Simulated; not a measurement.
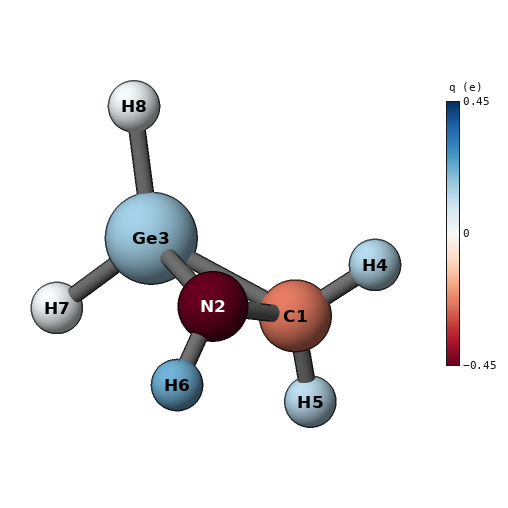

Atoms are coloured by their Mulliken charges. The computed structure is the end point of a PBE0-D4/def2-TZVP optimisation. No frequency run is at hand to confirm it as a minimum. Properties computed with RKS PBE0-D4/def2-TZVP.

Question: Which atom carries the highest charge (most positive or least negative)?

Answer: H6 (0.22 e).

Question: And the lowest?

Answer: N2 (−0.45 e).

List the Mulliken charges.

```
atom  value (e)
  C1      −0.24
  N2      −0.45
 Ge3       0.16
  H4       0.13
  H5       0.13
  H6       0.22
  H7       0.02
  H8       0.02
```

Mulliken values depend strongly on the basis set and can even reverse the polarity of a bond.

Cost: the PBE0-D4/def2-TZVP relaxation behind this (8 atoms in its input) needed 43 s of wall time on 2 threads of Arm Neoverse V1. The host was shared with other jobs. The program was a development build.
